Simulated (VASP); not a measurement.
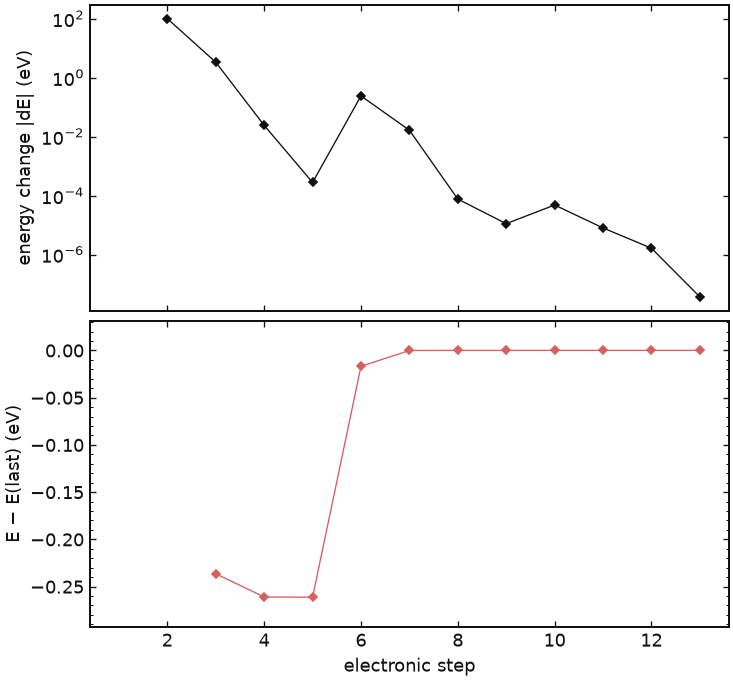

The plot shows the electronic steps of a calculation: energy change |dE|, free energy less its last value. The first two energies lie far off the scale and aren't drawn.

CdTe (2 atoms in the cell), run with VASP.

INCAR
```
ENCUT = 520.000000
SIGMA = 0.020000
EDIFF = 1.00e-07
GGA = PE
PREC = Accurate
IBRION = -1
ISIF = 2
ISMEAR = -1
NBANDS = 16
NELM = 120
NSW = 0
LASPH = .TRUE.
LCHARG = .FALSE.
LWAVE = .FALSE.
LREAL = .FALSE.
```

KPOINTS
```
KPOINTS created by Atomic Simulation Environment
0
Monkhorst-Pack
8 8 8
0 0 0
```

POSCAR
```
Cd Te
 1.0000000000000000
     0.0000000000000000    3.0443556720503655    3.0443556720503655
     3.0443556720503655    0.0000000000000000    3.0443556720503655
     3.0443556720503655    3.0443556720503655   -0.0000000000000000
 Cd  Te
   1   1
Cartesian
 -0.0000000000000000 -0.0000000000000000  0.0000000000000000
  3.0443556720503655  3.0443556720503655  3.0443556720503655
```

Was self-consistency reached?

Answer. It converged, after 13 steps. The energy change falls unevenly and jumps up by a factor of two or more twice on the way down, most sharply at step 6 (by about 3 orders of magnitude). The jump at step 6 comes where the charge density, held fixed for the first 5 steps, starts to be updated.

The VASP run behind this (2 atoms in its input) needed 51 s of wall time on one MPI rank of Intel Xeon Platinum 8488C. Launch command: `mpirun -np 1 vasp_std`. The host was shared, so the time is rough.
